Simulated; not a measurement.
# BrH₃Si (SMILES [SiH3]Br): what the fields show

```tsv
atom	x (Å)	y (Å)	z (Å)
Br	-1.5241	-1.9853	-1.5313
Si	-0.3413	-0.5018	-0.3800
H	-0.7226	0.8545	-0.8351
H	1.0957	-0.7501	-0.6355
H	-0.6499	-0.6726	1.0580
```

Geometry: PBE0-D4/def2-TZVP.

Method: isolated molecule in a Gaussian basis; Kohn-Sham density functional theory, functional PBE0.

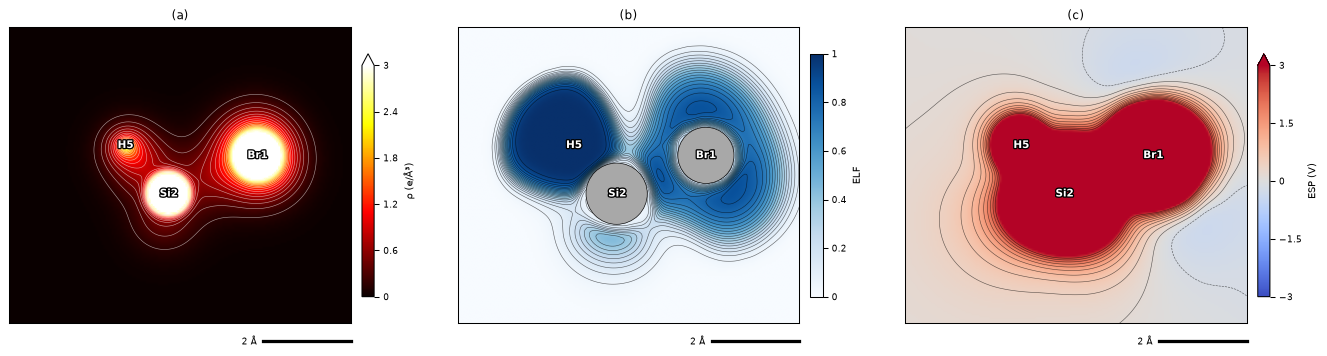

Figure 1. (a) total electron density; (b) ELF; (c) electrostatic potential on the plane of atoms Br1, Si2 and H5. Grey discs cover the atomic cores in the ELF map.

**What does the map show?**

- The plane passes through Br, Si and H nuclei.
- Si–Br (2.22 Å): ρ is about 0.78 e/Å³ halfway; the ELF peaks at about 0.85 between the atoms: a polar covalent bond.
- Si–H (1.48 Å): ρ at the midpoint is about 0.83 e/Å³; the ELF climbs to about 1 towards the hydrogen, as it does in any bond to H.
- The ELF also peaks beside Br1, away from the bonds: lone-pair regions.
- In this plane, outside the dense part of the molecule, the potential is most negative (−0.4 V) near Br1.

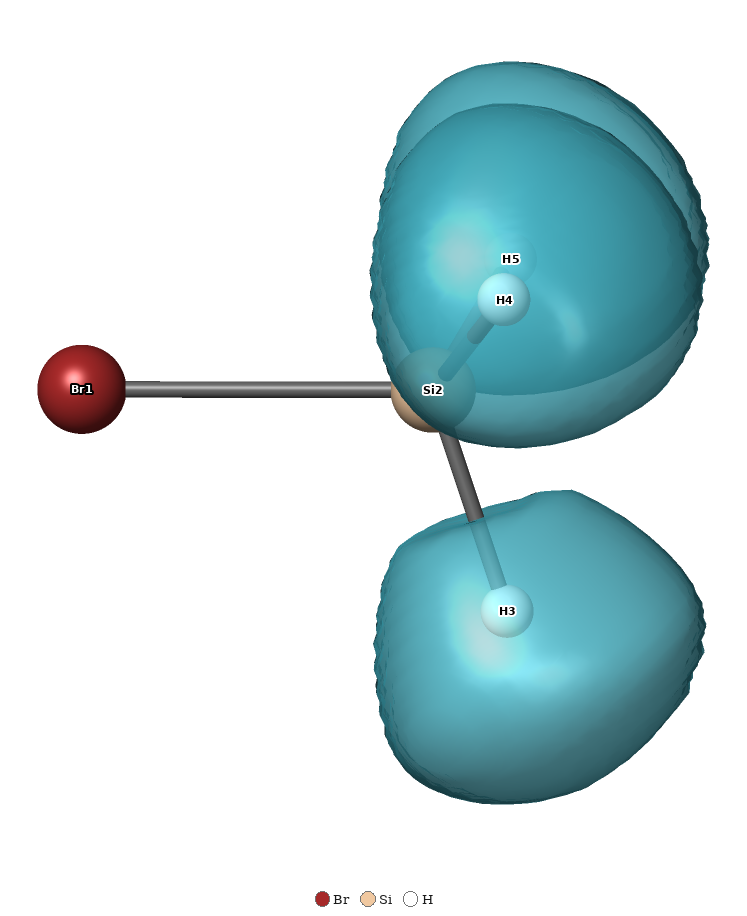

Figure 2. Isosurface of the ELF at 0.9 (cyan), seen across its widest extent. Only the valence region is drawn (cores and ρ < 0.01 e/Å³ removed).

**Describe the localisation domains.**

The surface consists of three regions around hydrogen nuclei.

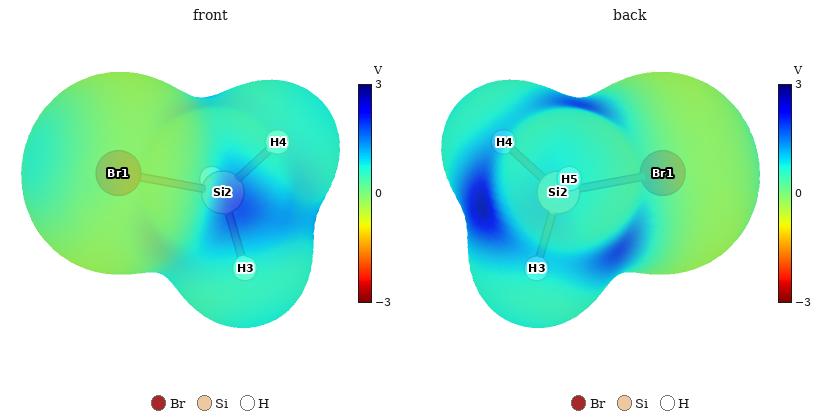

Figure 3. The electrostatic potential painted on the density surface at 0.004 e/bohr³, seen from the front and from behind; red is negative and blue positive.

**Where is the surface potential most negative and most positive?**

The most negative region (about −0.3 V) lies over Br1, the most positive (about +2.6 V, or +60 kcal/mol for a unit charge) over Si2. Br1 shows a σ-hole: about +0.7 V, or +16 kcal/mol for a unit charge at the tip opposite its bond, against about −0.2 V on its flanks.

**How polar is the molecule by this calculation?**

Its dipole moment is 1.30 D.

The run behind this (5 atoms in its input) took 1.8 s of wall time on 2 threads of Arm Neoverse V2. Launch command: `dft run input.yaml --threads 2 --pin off --max-ram 4350MiB --events-out events.jsonl --progress --plain --runs-dir runs`. The host was shared with other jobs. The program was a development build.
